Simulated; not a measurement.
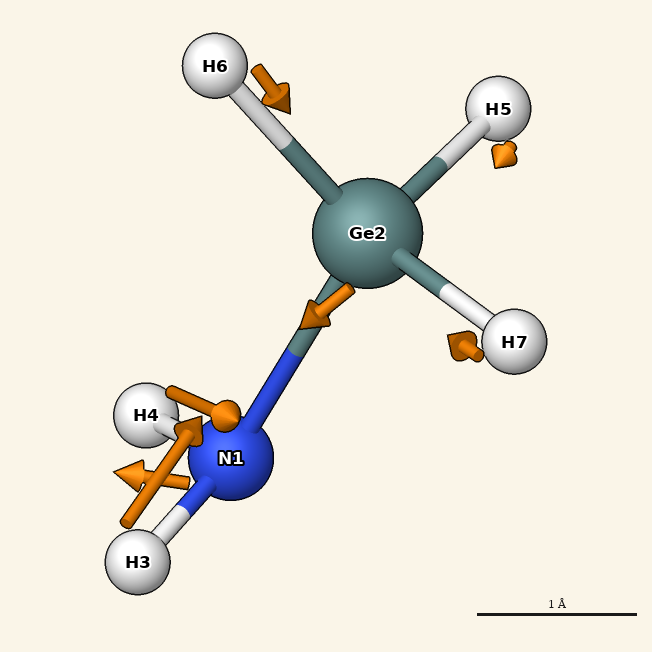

Arrows show the forces on the atoms, 0.5 Å of arrow for 1 eV/Å; forces under a tenth of the largest aren't drawn. Level of theory: SPW92 (LDA)/def2-TZVPP.

List the force components in the frame of the picture (x right, y up, z towards the viewer), in eV/Å.

```csv
atom,Fx,Fy,Fz
N1,−0.96,0.15,0.21
Ge2,−0.67,−0.54,−0.30
H3,0.97,1.38,−1.17
H4,0.84,−0.37,1.79
H5,−0.21,−0.30,0.30
H6,0.44,−0.59,−0.34
H7,−0.41,0.27,−0.48
```

The run behind this (7 atoms in its input) needed 0.35 s on 4 threads (processor not recorded). The program was a development build.
